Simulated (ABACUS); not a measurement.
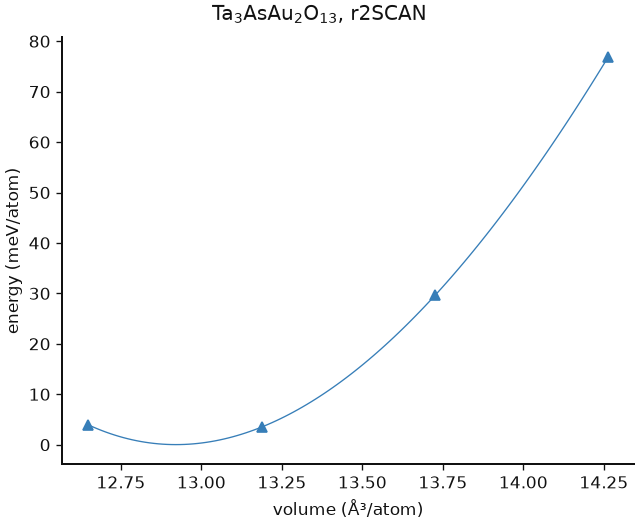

The figure shows the energy against volume for Ta₃AsAu₂O₁₃, space group P1 (No. 1) (cell built by us, not taken from a database).

Starting cell:
```cif
data_structure
_symmetry_space_group_name_H-M 'P 1'
_symmetry_Int_Tables_number 1
_cell_length_a 5.4020
_cell_length_b 5.9594
_cell_length_c 8.6750
_cell_angle_alpha 100.054
_cell_angle_beta 94.764
_cell_angle_gamma 109.793
_cell_volume 255.67
loop_
_atom_site_label
_atom_site_type_symbol
_atom_site_fract_x
_atom_site_fract_y
_atom_site_fract_z
_atom_site_occupancy
Ta1 Ta 0.37386 0.58885 0.59831 1
Ta2 Ta 0.46236 0.26627 0.18689 1
Ta3 Ta 0.70830 0.86746 0.02761 1
As1 As 0.97877 0.98236 0.65371 1
Au1 Au 0.10388 0.53998 0.17237 1
Au2 Au 0.66302 0.32022 0.80522 1
O1 O 0.06196 0.03577 0.14158 1
O2 O 0.98182 0.01457 0.85130 1
O3 O 0.11152 0.27055 0.61508 1
O4 O 0.16027 0.81199 0.58364 1
O5 O 0.43055 0.53360 0.06777 1
O6 O 0.91171 0.61275 0.98081 1
O7 O 0.60406 0.15754 0.98626 1
O8 O 0.55565 0.98713 0.20984 1
O9 O 0.30756 0.45473 0.35006 1
O10 O 0.79668 0.50556 0.28659 1
O11 O 0.66380 0.88131 0.55106 1
O12 O 0.47145 0.71751 0.81742 1
O13 O 0.65279 0.45184 0.61449 1
```

Method: DFT in plane waves or numerical atomic orbitals with pseudopotentials, no spin polarisation; energies at scaled volumes of the given cell, shape and fractions fixed, counted from the fit's minimum, third-order Birch-Murnaghan fit (ABACUS 3.10.1). Level: r2SCAN.

k mesh 3×3×2; occupations Fermi–Dirac; smearing width 0.05 eV; potentials SG15 ONCV 1.2 PBE; wave cutoff 1320 eV; density cutoff 5279 eV; program settings basis pw.

### How stiff is the solid, and where is its volume at rest?

A third-order Birch–Murnaghan fit gives V0 = 12.92 Å³/atom, B0 = 211 GPa and B′ = 4.4.

Note: spin-orbit coupling left out, heavy elements; shape and atomic fractions are frozen while scaling, which makes layered, chain and framework solids too stiff.

The computed values:

```tsv
volume (Å³/atom)	energy (meV/atom)
12.65	3.91
13.19	3.49
13.73	29.60
14.26	76.90
```

Time and hardware: 4 of the runs behind this (r2SCAN equation of state; inputs of 19 atoms) took 7.1 to 10 min of wall time each, on 8 MPI ranks of Intel Xeon 6975P-C (Granite Rapids). The hosts were shared, so the times are rough.
